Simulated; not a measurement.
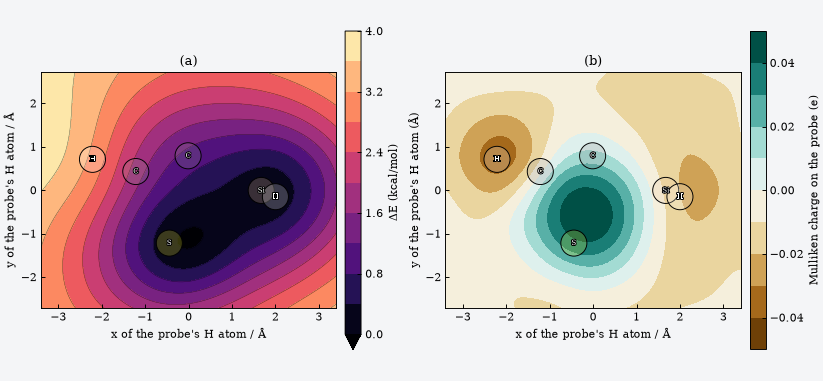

C₂H₂SSi (SMILES C1=CS[SiH]=1) with the probe H2O. The probe is moved over a plane parallel to the molecule's main plane, 3.01 Å above it. First axis: x of the probe's H atom. Second axis: y of the probe's H atom. Nothing is relaxed (molecule and probe rigid, the probe upright with H nearest the plane). Grid: 11 × 9 points. Energies: kcal/mol, counted from the lowest grid point. Method: RKS PBE-D4/def2-SVPD.

Panel (a) is the energy and panel (b) the computed Mulliken charge on the probe on the same grid.

The picture shows filled contours, labelled circles for the molecule's atoms, projected on the plane. Between grid points the surface is interpolated.

How does the Mulliken charge on the probe vary over the map, and what is it at the lowest grid point?

Leaving out the highest fifth of the energies, it runs from −0.03 e at x of the probe's H atom = −2.04 Å, y of the probe's H atom = 0.68 Å to 0.05 e at x of the probe's H atom = 0.00 Å, y of the probe's H atom = −0.68 Å. At the lowest grid point, x of the probe's H atom = 0.00 Å, y of the probe's H atom = −1.36 Å, it is 0.03 e.

Run time: the run behind this (9 atoms in its input) took 10 min of wall time on one thread of Arm Neoverse V2. Launch command: `dft run input.yaml --threads 1 --pin off --max-ram 2560MiB --backend cpu --events-out ev --progress --plain --runs-dir out`. The host was shared, so the time is rough. The program was a development build.
